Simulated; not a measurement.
# Cu (bcc): from the first guess to the electronic structure

Task: find the zero-pressure cell of Cu (bcc) and describe its electrons. The run doesn't test whether this is the element's stable form.

This is Cu in the bcc structure; at room conditions it is fcc.

Computed with an electronic-structure code (DFT HSE06, scalar-relativistic, plane waves, PAW (the target; the first runs use scalar-relativistic PBE), unless a step's input says otherwise).

## 1. Starting point

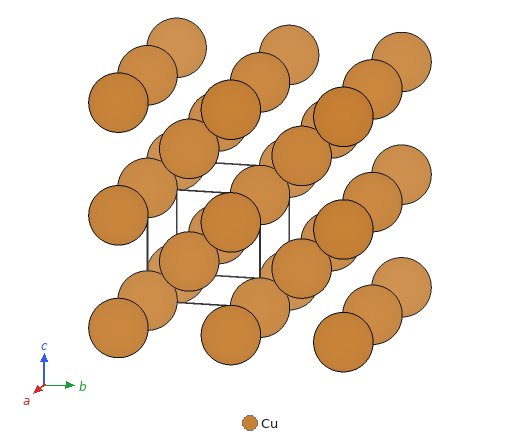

Start, viewed slightly off an axis; copper orange. 2×2×2 cells are drawn. Atoms on the faces are drawn again on the opposite ones. The cell drawn here is the conventional one.

Structure file:

```cif
data_structure
_symmetry_space_group_name_H-M 'Im-3m'
_symmetry_Int_Tables_number 229
_cell_length_a 2.8653
_cell_length_b 2.8653
_cell_length_c 2.8653
_cell_angle_alpha 90.000
_cell_angle_beta 90.000
_cell_angle_gamma 90.000
_cell_volume 23.52
loop_
_atom_site_label
_atom_site_type_symbol
_atom_site_symmetry_multiplicity
_atom_site_Wyckoff_symbol
_atom_site_fract_x
_atom_site_fract_y
_atom_site_fract_z
_atom_site_occupancy
Cu1 Cu 2 a 0.00000 0.00000 0.00000 1
```

## 2. The first run (PBE, 10×10×10 mesh)

The input, input.yaml:

```yaml
crystal:
  lattice:
    - [-1.4326306573, 1.4326306573, 1.4326306573]
    - [1.4326306573, -1.4326306573, 1.4326306573]
    - [1.4326306573, 1.4326306573, -1.4326306573]
  atoms:
    - { symbol: Cu, position: [0.0, 0.0, 0.0] }
basis:
  ecutwfc: 420
  ecutrho_ratio: 4
kpoints:
  mp_grid: { grid: [10, 10, 10] }
hamiltonian:
  xc: pbe
scf:
  occupations: { method: gaussian, width: 0.05 }
output:
  forces: true
  stress: true
  eigenvalues: true
```

Log (excerpt; [...] marks lines left out):

```text
Warning: RAYON_NUM_THREADS=4 ignored (pool sized by the plan → 4); use --threads N
[...]
Pseudopotentials: kind: paw
Pseudopotential: Cu, paw, valence charge 19, recommended cutoff 420 eV (normal), Cu.paw
Functional definition: PBE
[...]
Crystal: 1 atoms, lattice volume = 11.761 Å³
Basis set: ecut = 420 eV, 225 PW (Γ), exchange–correlation on 36×36×36 points (8 copies of the dense FFT grid, shifted against one another)
Bands: 14, of which v1, the nominal top of the filled ones, is band 10 counted from 1 (9 counted from 0)
Symmetry: 48 space group operations
Space group: Im-3m (ITA 229), of the structure as read, at distance tolerance 2.3e-5 Å
k-points: 47 of 1000
[...]
SCF iter   1: F=—  HF=-6625.112469 eV  |F-HF|=—  |Δ(HF+E_count)|=         —  Δρ=2.46e-3  dr2=3.48e-4  ethr=1.77e-3  ⟨swp⟩=5.5  Hψ=3312  notcnv=0
[...]
SCF iter   6: F=-6625.112538 eV  HF=-6625.112538 eV  |F-HF|=1.82e-12  |Δ(HF+E_count)|=  4.77e-10  Δρ=2.77e-7  dr2=2.63e-12  ethr=1.03e-12  ⟨swp⟩=2.1  Hψ=1956  notcnv=0
[...]
SCF converged after 6 iterations
Free energy (F): -6625.112538 eV
[...]
E sigma→0 (E₀):  -6625.112029 eV
Entropy (-TS):   -0.001017 eV (-1.017 meV/atom)
Fermi energy:    16.890026 eV
[...]
--- Forces (eV/Å), atoms counted from 1 ---
  atom   1  Cu    -0.00000000     0.00000000     0.00000000
[...]
--- Stress (GPa, compression-positive) ---
        2.750404      -0.000000       0.000000
        0.000000       2.750404       0.000000
       -0.000000      -0.000000       2.750404
  P = ⅓ Tr σ = 2.7504 GPa (27.504 kbar)
--- Band table (eV; the first three rows and the last of 47) ---
  k-point 0: bands = ["-95.7525", "-53.0605", "-53.0605", "-53.0605", "7.4196", "13.7479", "13.7479", "13.7479", "14.7754", "14.7754", "41.9751", "41.9751", "41.9751", "45.0715"]
[...]
```

It took 0.47 s on 4 threads of an x86-64 CPU, shared host; peak memory 0.4 GiB.

Read off: volume 11.761 Å³/atom, pressure 2.75 GPa, no gap.

## 3. Volume 11.977 Å³/atom (PBE, 10×10×10 mesh)

input.yaml: that of step 2 with these lines changed.

```diff
@@ -2,5 +2,5 @@
   lattice:
-    - [-1.4326306573, 1.4326306573, 1.4326306573]
-    - [1.4326306573, -1.4326306573, 1.4326306573]
-    - [1.4326306573, 1.4326306573, -1.4326306573]
+    - [-1.4413339288, 1.4413339288, 1.4413339288]
+    - [1.4413339288, -1.4413339288, 1.4413339288]
+    - [1.4413339288, 1.4413339288, -1.4413339288]
   atoms:
```

Log (excerpt; [...] marks lines left out):

```text
Warning: RAYON_NUM_THREADS=4 ignored (pool sized by the plan → 4); use --threads N
[...]
[... 3 set-up lines as earlier in the session ...]
[...]
Crystal: 1 atoms, lattice volume = 11.977 Å³
Basis set: ecut = 420 eV, 225 PW (Γ), exchange–correlation on 36×36×36 points (8 copies of the dense FFT grid, shifted against one another)
Bands: 14, of which v1, the nominal top of the filled ones, is band 10 counted from 1 (9 counted from 0)
[... 2 set-up lines as earlier in the session ...]
k-points: 47 of 1000
[...]
SCF iter   1: F=—  HF=-6625.114366 eV  |F-HF|=—  |Δ(HF+E_count)|=         —  Δρ=2.57e-3  dr2=4.09e-4  ethr=1.77e-3  ⟨swp⟩=5.5  Hψ=3305  notcnv=0
[...]
SCF iter   6: F=-6625.114404 eV  HF=-6625.114404 eV  |F-HF|=7.28e-12  |Δ(HF+E_count)|=  4.95e-10  Δρ=3.01e-7  dr2=2.44e-12  ethr=1.03e-12  ⟨swp⟩=2.3  Hψ=1994  notcnv=0
[...]
SCF converged after 6 iterations
Free energy (F): -6625.114404 eV
[...]
E sigma→0 (E₀):  -6625.113859 eV
Entropy (-TS):   -0.001090 eV (-1.090 meV/atom)
Fermi energy:    16.489952 eV
[...]
--- Forces (eV/Å), atoms counted from 1 ---
  atom   1  Cu    -0.00000000     0.00000000     0.00000000
[...]
--- Stress (GPa, compression-positive) ---
        0.069629       0.000000       0.000000
       -0.000000       0.069629      -0.000000
       -0.000000       0.000000       0.069629
  P = ⅓ Tr σ = 0.0696 GPa (0.696 kbar)
--- Band table (eV; the first three rows and the last of 47) ---
  k-point 0: bands = ["-96.0985", "-53.4111", "-53.4111", "-53.4111", "7.1690", "13.4143", "13.4143", "13.4143", "14.4145", "14.4145", "41.4078", "41.4078", "41.4078", "44.2692"]
[...]
```

Run time: 0.51 s. Hardware: 4 threads of an x86-64 CPU, shared host; peak memory 0.39 GiB.

This gives: volume 11.977 Å³/atom, pressure 0.07 GPa, a metal on this mesh.

## 4. First run at HSE06

input.yaml: that of step 3 with these lines changed.

```diff
@@ -13,3 +13,3 @@
 hamiltonian:
-  xc: pbe
+  xc: hse06
 scf:
```

Log (excerpt; [...] marks lines left out):

```text
Warning: output.stress: scf.convergence.dr2_threshold = 1e-7 eV (the SCF's general default) is looser than the 1e-10 eV advised for a printed stress (1e-10 eV for each atom of the cell: 1). What an SCF threshold leaves in a stress goes as its square root, and in the free energy as the [...]
Warning: output.stress: scf.exx.energy_threshold = 1e-6 eV is looser than the 1e-8 eV advised for a stress under a hybrid functional (1e-8 eV for each atom of the cell: 1). Every SCF of the exchange loop can meet its threshold on dr2 while the loop round them stops early: no threshold on [...]
Warning: RAYON_NUM_THREADS=4 ignored (pool sized by the plan → 4); use --threads N
[...]
[... 2 set-up lines as earlier in the session ...]
Functional definition: HSE06
[...]
Crystal: 1 atoms, lattice volume = 11.977 Å³
Basis set: ecut = 420 eV, 225 PW (Γ), exchange–correlation on 36×36×36 points (8 copies of the dense FFT grid, shifted against one another)
Bands: 14, of which v1, the nominal top of the filled ones, is band 10 counted from 1 (9 counted from 0)
[... 1 set-up line as earlier in the session ...]
[...]
Frozen-core exchange: fock
[...]
SCF iter   3: F=-6624.106621 eV  HF=-6624.106621 eV  |F-HF|=4.07e-9  |Δ(HF+E_count)|=   7.16e-9  Δρ=1.58e-5  dr2=5.37e-9  ethr=3.25e-10  ⟨swp⟩=2.0  Hψ=1106  notcnv=0
[...]
hybrid outer 2: dexx = +5.834e-7 eV, tail = 7.24e-8 eV, Δε = 9.66e-3 eV (about 4.26e-4 eV left of the loop's levels)
hybrid SCF converged: 2 outer / 11 inner (+6 warm-up), last move |dexx| = 5.83e-7 eV, tail = 7.24e-8 eV
Stability not checked: this state was not tested for a lower state beside it, because the functional holds exact exchange (a hybrid, or Hartree-Fock), whose exchange loop this test does not read (fock_operator; see scf.lower_state_search)
Free energy (F): -6624.106621 eV
Frozen-core exchange: fock
[...]
E sigma→0 (E₀):  -6624.106059 eV
Entropy (-TS):   -0.001124 eV (-1.124 meV/atom)
Fermi energy:    16.025781 eV
[...]
--- Forces (eV/Å), atoms counted from 1 ---
  atom   1  Cu     0.00000000     0.00000000     0.00000000
[...]
--- Stress (GPa, compression-positive) ---
        0.484749       0.000000       0.000000
       -0.000000       0.484749      -0.000000
       -0.000000       0.000000       0.484749
  P = ⅓ Tr σ = 0.4847 GPa (4.847 kbar)
--- Band table (eV; the first three rows and the last of 47) ---
  k-point 0: bands = ["-102.2508", "-57.9814", "-57.9814", "-57.9814", "5.9361", "11.6802", "11.6802", "11.6802", "12.7063", "12.7063", "42.2823", "42.2823", "42.2823", "46.0748"]
[...]
```

Run time: 21 s. Hardware: 4 threads of an x86-64 CPU, shared host; peak memory 1.3 GiB.

This gives: volume 11.977 Å³/atom, pressure 0.48 GPa, metallic.

## 5. Next volume: 12.016 Å³/atom

input.yaml: that of step 4 with these lines changed.

```diff
@@ -2,5 +2,5 @@
   lattice:
-    - [-1.4413339288, 1.4413339288, 1.4413339288]
-    - [1.4413339288, -1.4413339288, 1.4413339288]
-    - [1.4413339288, 1.4413339288, -1.4413339288]
+    - [-1.4428848942, 1.4428848942, 1.4428848942]
+    - [1.4428848942, -1.4428848942, 1.4428848942]
+    - [1.4428848942, 1.4428848942, -1.4428848942]
   atoms:
```

Log (excerpt; [...] marks lines left out):

```text
Warning: output.stress: scf.convergence.dr2_threshold = 1e-7 eV (the SCF's general default) is looser than the 1e-10 eV advised for a printed stress (1e-10 eV for each atom of the cell: 1). What an SCF threshold leaves in a stress goes as its square root, and in the free energy as the [...]
Warning: output.stress: scf.exx.energy_threshold = 1e-6 eV is looser than the 1e-8 eV advised for a stress under a hybrid functional (1e-8 eV for each atom of the cell: 1). Every SCF of the exchange loop can meet its threshold on dr2 while the loop round them stops early: no threshold on [...]
Warning: RAYON_NUM_THREADS=4 ignored (pool sized by the plan → 4); use --threads N
[...]
[... 3 set-up lines as earlier in the session ...]
[...]
Crystal: 1 atoms, lattice volume = 12.016 Å³
Basis set: ecut = 420 eV, 225 PW (Γ), exchange–correlation on 36×36×36 points (8 copies of the dense FFT grid, shifted against one another)
Bands: 14, of which v1, the nominal top of the filled ones, is band 10 counted from 1 (9 counted from 0)
[... 1 set-up line as earlier in the session ...]
[...]
Frozen-core exchange: fock
[...]
SCF iter   3: F=-6624.106706 eV  HF=-6624.106706 eV  |F-HF|=4.08e-9  |Δ(HF+E_count)|=   7.51e-9  Δρ=1.55e-5  dr2=5.26e-9  ethr=3.11e-10  ⟨swp⟩=2.0  Hψ=1108  notcnv=0
[...]
hybrid outer 2: dexx = +5.889e-7 eV, tail = 7.23e-8 eV, Δε = 9.61e-3 eV (about 4.23e-4 eV left of the loop's levels)
hybrid SCF converged: 2 outer / 11 inner (+6 warm-up), last move |dexx| = 5.89e-7 eV, tail = 7.23e-8 eV
Stability not checked: this state was not tested for a lower state beside it, because the functional holds exact exchange (a hybrid, or Hartree-Fock), whose exchange loop this test does not read (fock_operator; see scf.lower_state_search)
Free energy (F): -6624.106707 eV
Frozen-core exchange: fock
[...]
E sigma→0 (E₀):  -6624.106145 eV
Entropy (-TS):   -0.001124 eV (-1.124 meV/atom)
Fermi energy:    15.961470 eV
[...]
--- Forces (eV/Å), atoms counted from 1 ---
  atom   1  Cu     0.00000000    -0.00000000    -0.00000000
[...]
--- Stress (GPa, compression-positive) ---
        0.068319      -0.000000       0.000000
       -0.000000       0.068319       0.000000
       -0.000000       0.000000       0.068319
  P = ⅓ Tr σ = 0.0683 GPa (0.683 kbar)
--- Band table (eV; the first three rows and the last of 47) ---
  k-point 0: bands = ["-102.3094", "-58.0410", "-58.0410", "-58.0410", "5.8953", "11.6235", "11.6235", "11.6235", "12.6447", "12.6447", "42.1810", "42.1810", "42.1810", "45.9318"]
[...]
```

It took 18 s on 4 threads of an x86-64 CPU, shared host; peak memory 1.4 GiB.

Read off: volume 12.016 Å³/atom, pressure 0.07 GPa, metallic.

## 6. The way to zero pressure

```csv
step,level,mesh,relaxed,volume (Å³/atom),pressure (GPa)
2,PBE,10×10×10,nothing,11.761,2.75
3,PBE,10×10×10,nothing,11.977,0.07
4,HSE06,10×10×10,nothing,11.977,0.48
5,HSE06,10×10×10,nothing,12.016,0.07
```

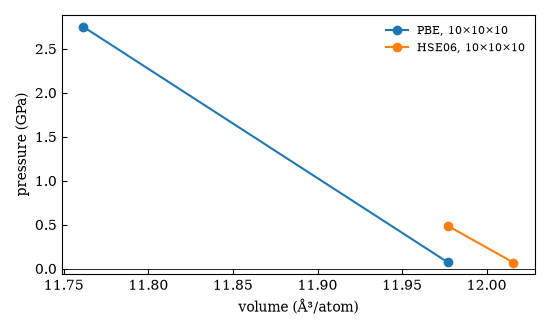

Pressure against volume, run by run.

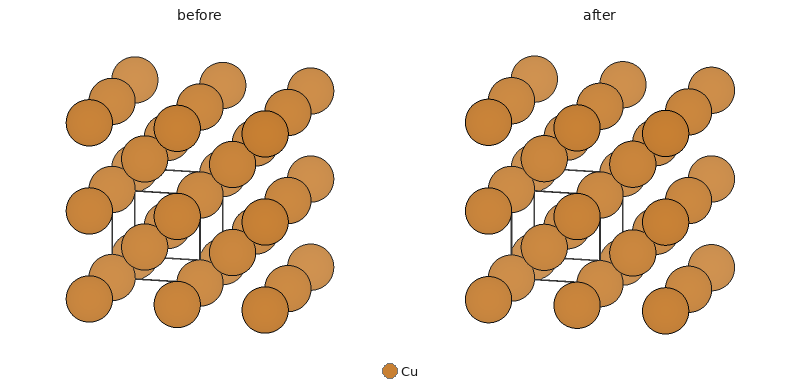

Before and after, drawn at the same scale. Drawn in the start's conventional cell.

The cell before and after:

| cell as typed | before | after | change |
| --- | --- | --- | --- |
| a (Å) | 2.481 | 2.499 | +0.7 % |
| b (Å) | 2.481 | 2.499 | +0.7 % |
| c (Å) | 2.481 | 2.499 | +0.7 % |
| volume (Å³/atom) | 11.761 | 12.016 | +2.2 % |
| shortest distance (Å) | 2.481 | 2.499 | +0.7 % |
| space group | Im-3m | Im-3m | same |

(Continued in part 2 of 2.)
